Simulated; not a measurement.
Input file:

```
crystal:
  periodic: [false, false, false]
  atoms:
    - {symbol: C, position_ang: [0.689995, 6.693847, -0.123874]}
    - {symbol: C, position_ang: [-0.722182, 6.687607, -0.124115]}
    - {symbol: C, position_ang: [-1.434935, 5.477122, -0.099742]}
    - {symbol: C, position_ang: [-0.709984, 4.278031, -0.073046]}
    - {symbol: C, position_ang: [0.708800, 4.283154, -0.073259]}
    - {symbol: C, position_ang: [1.419089, 5.495293, -0.099876]}
    - {symbol: C, position_ang: [1.122448, 2.892086, -0.044276]}
    - {symbol: C, position_ang: [2.443336, 2.451850, -0.041333]}
    - {symbol: C, position_ang: [2.887948, 1.132429, -0.044988]}
    - {symbol: N, position_ang: [2.067434, -0.000453, -0.035845]}
    - {symbol: C, position_ang: [2.878498, -1.110163, -0.042282]}
    - {symbol: C, position_ang: [2.449895, -2.442524, -0.027298]}
    - {symbol: C, position_ang: [1.118958, -2.875538, -0.041792]}
    - {symbol: N, position_ang: [0.006572, -2.068145, -0.035433]}
    - {symbol: C, position_ang: [-1.123592, -2.892404, -0.044173]}
    - {symbol: C, position_ang: [-2.444479, -2.452167, -0.040212]}
    - {symbol: C, position_ang: [-2.889096, -1.132745, -0.043105]}
    - {symbol: N, position_ang: [-2.068576, 0.000136, -0.034342]}
    - {symbol: C, position_ang: [-2.879650, 1.109846, -0.039678]}
    - {symbol: C, position_ang: [-2.451028, 2.442202, -0.024924]}
    - {symbol: C, position_ang: [-1.120101, 2.875212, -0.040500]}
    - {symbol: N, position_ang: [-0.007708, 2.067821, -0.034905]}
    - {symbol: C, position_ang: [-4.281124, 0.695082, -0.071172]}
    - {symbol: C, position_ang: [-5.482634, 1.416053, -0.096868]}
    - {symbol: C, position_ang: [-6.690770, 0.699292, -0.120144]}
    - {symbol: C, position_ang: [-6.692327, -0.712898, -0.119896]}
    - {symbol: C, position_ang: [-5.491343, -1.438015, -0.096897]}
    - {symbol: C, position_ang: [-4.281544, -0.723713, -0.071282]}
    - {symbol: C, position_ang: [-0.709966, -4.283471, -0.073506]}
    - {symbol: C, position_ang: [-1.420272, -5.495610, -0.099662]}
    - {symbol: C, position_ang: [-0.691195, -6.694170, -0.123891]}
    - {symbol: C, position_ang: [0.720981, -6.687939, -0.124794]}
    - {symbol: C, position_ang: [1.433751, -5.477453, -0.100967]}
    - {symbol: C, position_ang: [0.708819, -4.278355, -0.074068]}
    - {symbol: C, position_ang: [4.279941, -0.695391, -0.075102]}
    - {symbol: C, position_ang: [5.481416, -1.416355, -0.102530]}
    - {symbol: C, position_ang: [6.689528, -0.699588, -0.126947]}
    - {symbol: C, position_ang: [6.691093, 0.712602, -0.126039]}
    - {symbol: C, position_ang: [5.490140, 1.437713, -0.101308]}
    - {symbol: C, position_ang: [4.280368, 0.723404, -0.074636]}
    - {symbol: H, position_ang: [1.225582, 7.655101, -0.142308]}
    - {symbol: H, position_ang: [-1.268367, 7.642528, -0.143224]}
    - {symbol: H, position_ang: [-2.535636, 5.478753, -0.101658]}
    - {symbol: H, position_ang: [2.519676, 5.513123, -0.101272]}
    - {symbol: H, position_ang: [3.219212, 3.230306, -0.049240]}
    - {symbol: H, position_ang: [3.227282, -3.217343, -0.030083]}
    - {symbol: H, position_ang: [-3.220361, -3.230623, -0.047751]}
    - {symbol: H, position_ang: [-3.228412, 3.217026, -0.026951]}
    - {symbol: H, position_ang: [-5.487915, 2.516743, -0.098778]}
    - {symbol: H, position_ang: [-7.647513, 1.242308, -0.138413]}
    - {symbol: H, position_ang: [-7.651816, -1.251670, -0.137487]}
    - {symbol: H, position_ang: [-5.505529, -2.538655, -0.098173]}
    - {symbol: H, position_ang: [-2.520860, -5.513437, -0.100470]}
    - {symbol: H, position_ang: [-1.226797, -7.655423, -0.141925]}
    - {symbol: H, position_ang: [1.267152, -7.642865, -0.144002]}
    - {symbol: H, position_ang: [2.534451, -5.479090, -0.103391]}
    - {symbol: H, position_ang: [5.486690, -2.517044, -0.104952]}
    - {symbol: H, position_ang: [7.646245, -1.242600, -0.146606]}
    - {symbol: H, position_ang: [7.650563, 1.251376, -0.144521]}
    - {symbol: H, position_ang: [5.504327, 2.538354, -0.102190]}
    - {symbol: Ru, position_ang: [-0.000508, -0.000181, 0.137731]}
    - {symbol: C, position_ang: [0.000077, -0.000454, 1.908845]}
    - {symbol: O, position_ang: [0.000356, -0.000716, 3.082328]}
basis:
  gaussian: {orbitals: def2-SVP, fitting: {mean_field: def2-universal-jkfit}, initial_orbitals: start.molden}
magnetization: {spin_polarized: true, initial_magnetization: 2}
hamiltonian: {xc: pbe0, dispersion: d4}
scf: {omitted_lower_state_checks: [starts]}
output: {orbitals: {seedname: orbitals}}
```

Run with:

```sh
dft run in.yaml --threads 5 --pin off --events-out ev --progress --plain --max-ram 66560MiB --backend cuda --devices 0, --max-vram 37GiB
```

Geometry: PBE-D4/def2-SVP; core potentials replace the inner electrons of Ru.

These are results of UKS PBE0-D4/def2-SVP, not measurements.

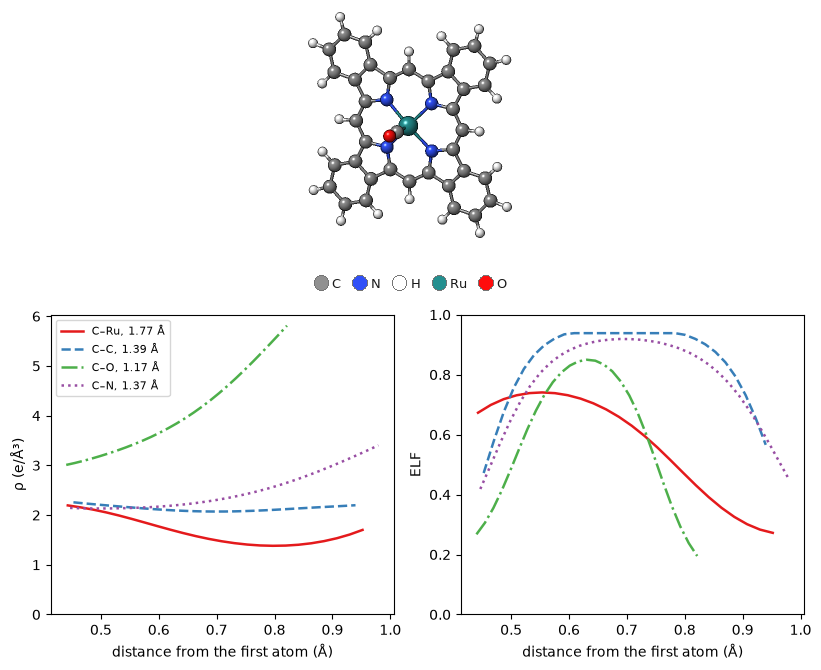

C37H20N4ORu (triplet). Electron density and electron localisation function along straight lines between neighbouring atoms. The curves leave out the atomic cores. The structure is drawn too.

Q: Compare the contacts.

A: C–Ru (1.77 Å): the density is about 1.5 e/Å³ at the midpoint; the ELF peaks at about 0.75 in the valence shell of C, 0.6 Å from its nucleus, and is about 0.35 at the midpoint.
C–C (1.39 Å): the density is about 2.1 e/Å³ at the midpoint; the ELF peaks at about 0.95 between the atoms (a covalent bond).
C–O (1.17 Å): ρ is about 3.6 e/Å³ halfway; the ELF peaks at about 0.85 between the atoms (a short, multiple covalent bond).
C–N (1.37 Å): ρ at the midpoint is about 2.3 e/Å³; the ELF peaks at about 0.90 between the atoms (a covalent bond).

Time and hardware: the PBE0-D4/def2-SVP single point behind this (63 atoms in its input) needed 34 s (wall time) on one NVIDIA H100 GPU, with 5 threads of AMD EPYC 7R13. The host and GPU were shared, so the time is rough. The program was a development build.
